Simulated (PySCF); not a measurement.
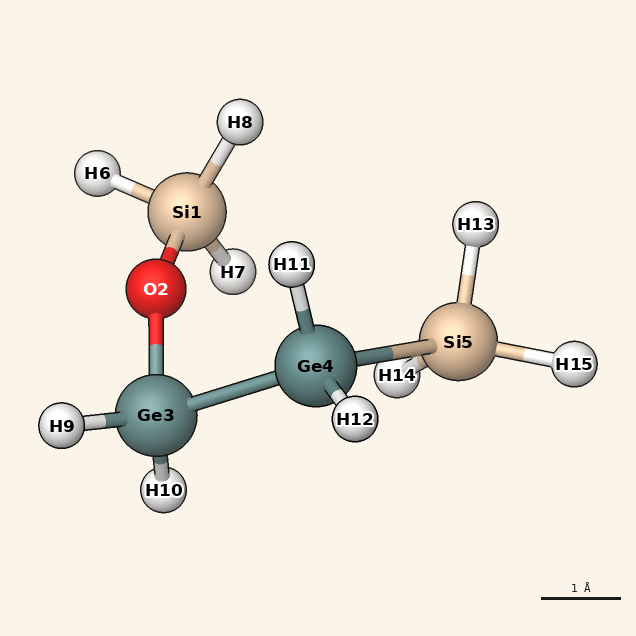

Geometry: a frame of a GFN2-xTB molecular-dynamics simulation, not a minimum.

What are the angles Si1–O2–Ge3, O2–Si1–H7, O2–Ge3–Ge4, O2–Ge3–H9, O2–Ge3–H10, Ge3–Ge4–H11, Ge3–Ge4–H12, Ge4–Ge3–H9, Ge4–Si5–H13, Ge4–Si5–H14, Ge4–Si5–H15, Si5–Ge4–H12?

| angle | degrees |
| --- | --- |
| Si1–O2–Ge3 | 148.9 |
| O2–Si1–H7 | 109.5 |
| O2–Ge3–Ge4 | 86.1 |
| O2–Ge3–H9 | 107.7 |
| O2–Ge3–H10 | 107.1 |
| Ge3–Ge4–H11 | 105.2 |
| Ge3–Ge4–H12 | 122.4 |
| Ge4–Ge3–H9 | 117.5 |
| Ge4–Si5–H13 | 101.7 |
| Ge4–Si5–H14 | 102.2 |
| Ge4–Si5–H15 | 127.6 |
| Si5–Ge4–H12 | 114.4 |

Run time: the PBE0/pcSseg-1 NMR shielding run behind this (15 atoms in its input) needed 83 s on one thread (processor not recorded).
